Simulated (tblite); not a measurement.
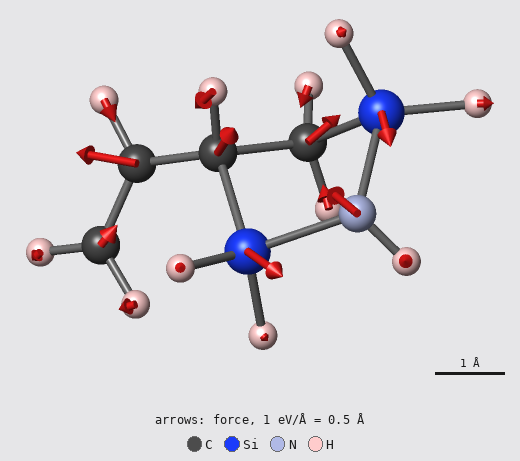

Starting geometry of C4H11NSi2 with the computed forces as red arrows. Style: ball-and-stick. Shown at a tilt.

The calculation used GFN2-xTB geometry optimisation, gas phase in tblite 0.8.0. 

Question: What follows when this structure is relaxed?

Answer: It isn't relaxed: the largest force vector, on a C atom, is 2.16 eV/Å. The final displacements have little in common with the starting forces (cosine between the two patterns 0.20). The energy falls by 1.109 eV in 230 geometry steps. The largest move after the best rigid fit is that of an H atom, 2.61 Å. Largest moves by element: H 2.61 Å, C 0.83 Å, Si 0.37 Å, N 0.22 Å. Some distances before and after: N–Si 1.814 → 1.731 Å, C–Si 1.863 → 1.915 Å, C–C 1.437 → 1.485 Å, C–H 1.126 → 1.095 Å. Among the angles between lasting bonds that change: Si–N–Si 102.2° → 118.4°, C–C–Si 97.2° → 109.2°, Si–N–H 108.9° → 120.9°. Among other motions, torsion angles change about C–C by about 130°, C–Si by about 30°, C–C by about 25°.

The GFN2-xTB geometry optimisation behind this (18 atoms in its input) took 5.9 s of wall time on one thread of Intel Xeon at 2.5 GHz, with a peak memory of 0.18 GiB. The host was shared with other jobs, which can slow a run.
